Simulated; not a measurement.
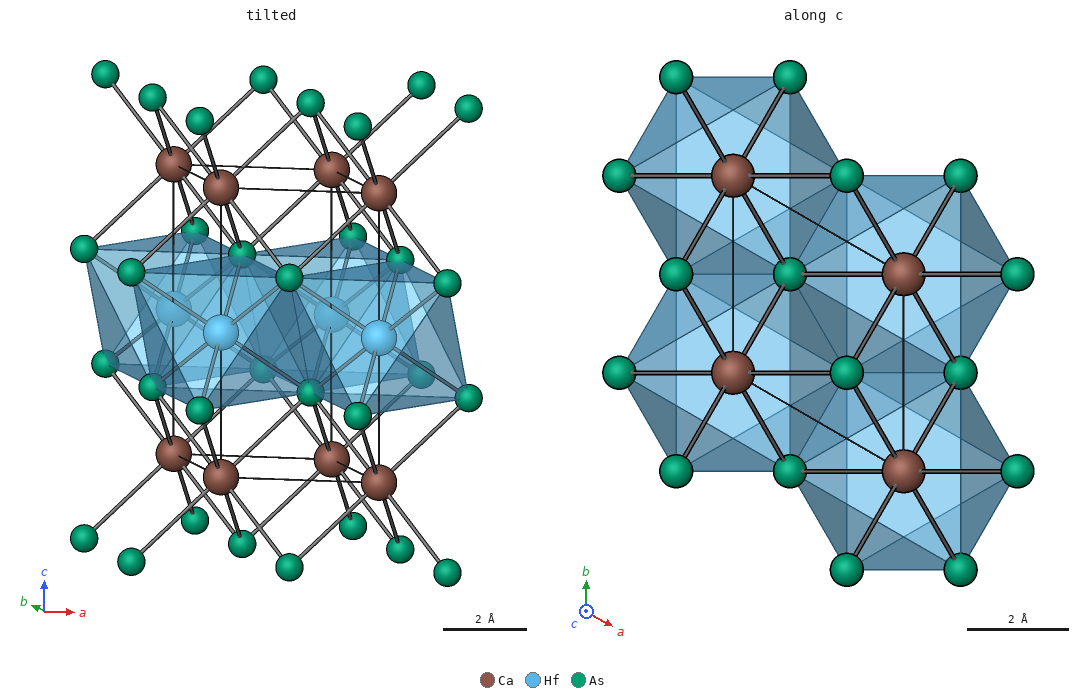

The crystal in a polyhedral representation, seen slightly off an axis and along the c axis. Thin lines show the conventional unit cell, with boundary atoms drawn in all their periodic places. Some neighbours outside the box are added. Cell: a = 3.92 Å, b = 3.92 Å, c = 7.08 Å, α = 90.00°, β = 90.00°, γ = 120.00°.

Source of the structure: a structure type filled with these elements by a generator (whether the compound takes this form wasn't checked). Earlier steps of the study, as a rule a relaxation of our own, may have changed the cell and positions, so they can lie some per cent off the listed ones. An electronic-structure calculation with the program was run on it.

Q: Explain the picture.

A: The material is CaHfAs₂. It is primitive hexagonal, space group P-3m1 (No. 164). The cell has 4 atoms, namely 1 Ca, 1 Hf, 2 As. The polyhedra are HfAs6 octahedra; they share edges. Ca bonds to six As in a distorted octahedral arrangement at about 3.0 Å. Each Hf has six As in an octahedral arrangement at about 2.8 Å. Each As atom has three Ca and three Hf in a distorted trigonal prismatic arrangement (about 3.0 Å to Ca, 2.8 Å to Hf) around it. With all bonds counted the structure is a three-dimensional framework. Leaving out the bonds to Ca, what remains is HfAs2 layers parallel to (001).

Method used: unnamed code, DFT r2SCAN, scalar-relativistic, plane waves, PAW. It ran with 500 eV cutoff, 12×12×8 k-points, Gaussian smearing of 0.1 eV, no spin polarisation.

Q: Classify it as metallic or gapped, with the value.

A: A metal: bands cross the Fermi level.

Q: What charge does Bader's analysis assign to each element?

A: Ca +1.42 e; Hf +1.87 e; As -1.64 e.

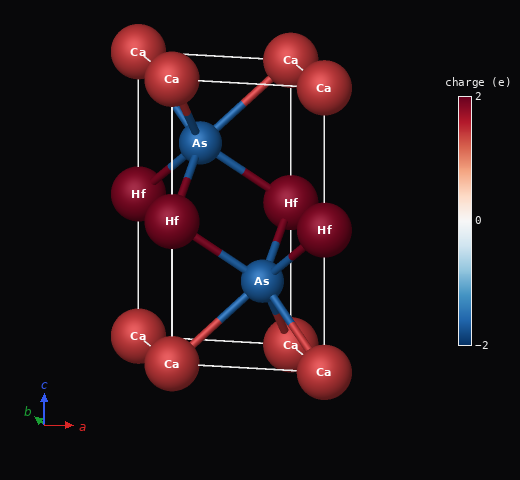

The atoms coloured by those charges. The run's cell of 4 atoms is drawn.

Q: Is this the optimised geometry for these settings?

A: No. The largest force is 0.11 eV/Å, on As. The pressure is -0.8 GPa, so the cell would contract. The stress isn't hydrostatic: its largest component is 1.3 GPa.

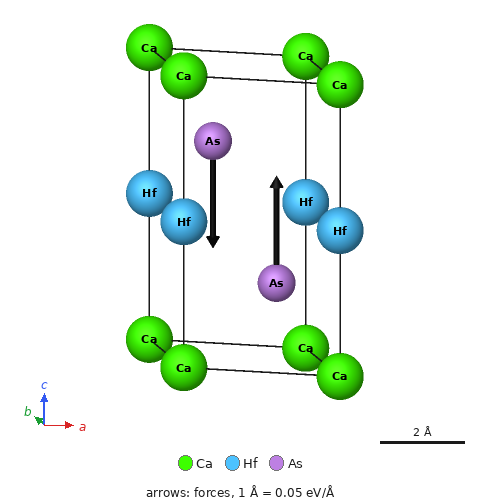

The forces as arrows. The run's cell of 4 atoms is drawn.

Cost: the r2SCAN single point behind this (4 atoms in its input) took 90 s (wall time) on one thread of AMD EPYC 9R45 (Zen 5), with a peak memory of 1.2 GiB. Command: `dft run input.yaml --threads 1 --pin off --max-ram 3072MiB --backend cpu --events-out ev --progress --plain --runs-dir out`. The host was shared, so the time is rough. The program was a development build.
